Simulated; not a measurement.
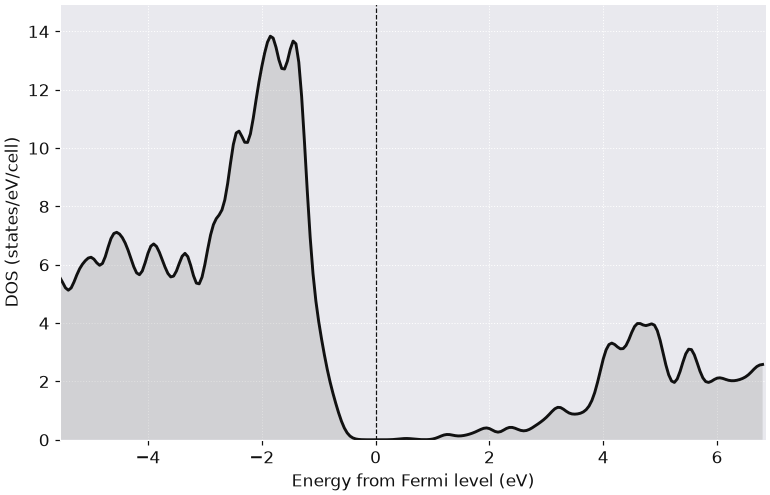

Density of states. Energies are counted from the Fermi level. The curve is built from the levels of the k mesh with Gaussians 0.3 eV wide, which also blur the band edges.

System: Sn₃GeO₈, space group Cmmm, 12 atoms in the cell, rutile host type.

```xyz
12
Lattice="3.3105 -3.2962 0.0000 3.3105 3.2962 0.0000 0.0000 0.0000 6.2445" Properties=species:S:1:pos:R:3 pbc="T T T"
Sn    3.3105    0.0000    1.6030
Sn    0.0000    0.0000    0.0000
O     1.2439    0.0000    1.6634
O     5.3771    0.0000    1.6634
O     3.3105   -1.2715    0.0000
O     3.3105    1.2715    0.0000
Sn    3.3105    0.0000    4.6414
Ge    0.0000    0.0000    3.1222
O     1.2439    0.0000    4.5810
O     5.3771    0.0000    4.5810
O     3.3105   -1.3756    3.1222
O     3.3105    1.3756    3.1222
```

DFT, PBE with spin-orbit coupling, plane waves, PAW, 6×6×4 k mesh, 420 eV cutoff.

> Is there a gap at the Fermi level, and how wide?

There is a gap; over the k points computed it is 1.08 eV (direct among those points).

> Where is the tallest peak of the filled states in the window?

Within the window shown, the tallest peak of the filled states lies 1.3 eV under the valence-band top, at about 14 states per eV and cell.

The cell is at 8 GPa in this functional.

The run behind this (12 atoms in its input) took 46 s of wall time on one NVIDIA H100 GPU, with 2 threads of AMD EPYC 7R13 (Zen 3). The machine was shared with other jobs. The program was a development build.
